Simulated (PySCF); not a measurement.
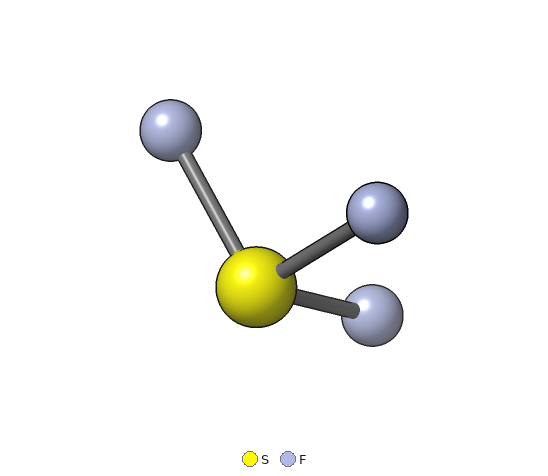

Charge +1, singlet. The computed structure is the end point of a PBE0/def2-TZVP optimisation.

Give the structural formula.

SMILES: F[S+](F)F

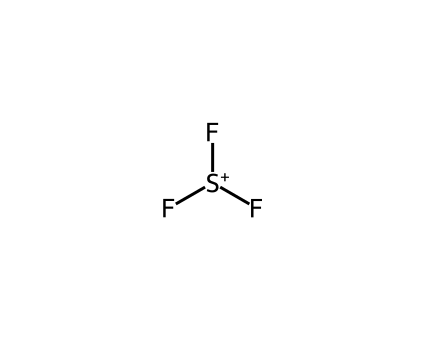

The calculation behind this (4 atoms in its input) took 14 s on 4 threads (processor not recorded).
